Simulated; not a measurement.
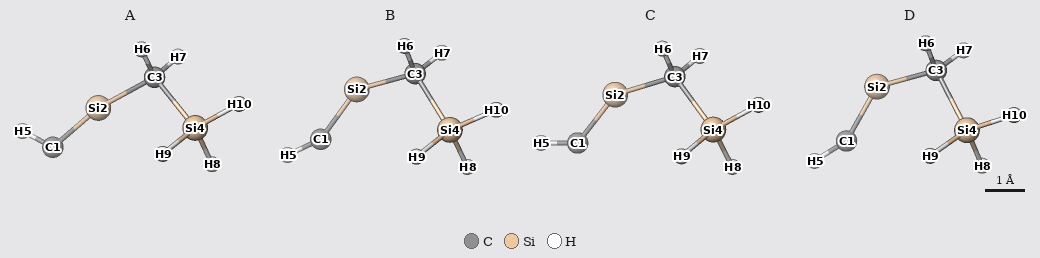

4 geometries from one relaxation of C₂H₆Si₂, in shuffled order. The picture is a ball-and-stick view, seen at a tilt.

The run prepares the start of a later molecular dynamics calculation, from a guessed geometry.

The calculation used RKS PBE/def2-SVP. Settings: no spin polarisation; force threshold 0.02 eV/Å; at most 40 steps.

**Put them in the order of the run, from the start to the converged end.**

A, C, B, D. They are steps 0, 2, 4, 8, at +12.4 kcal/mol, +3.48 kcal/mol, +0.64 kcal/mol relative to the last. After 8 geometry steps the energy has fallen by 12.4 kcal/mol. The largest force component goes from 1.7 to 0.006 eV/Å. The largest move after the best rigid fit is that of H5, 0.92 Å. Largest moves by element: H 0.92 Å, Si 0.58 Å, C 0.46 Å. Among the contacts that change: Si4–H10 1.465 → 1.509 Å, C1–Si2 1.700 → 1.657 Å, Si4–H8 1.464 → 1.501 Å, C3–H6 1.096 → 1.111 Å. Among the angles between lasting bonds that change: C1–Si2–C3 167.8° → 132.5°, Si2–C1–H5 119.0° → 148.3°.

Run time: the PBE/def2-SVP relaxation behind this (10 atoms in its input) took 24 s (wall time) on 2 threads of Arm Neoverse N1, with a peak memory of 0.12 GiB. The host was shared, so the time is rough. The program was a development build.
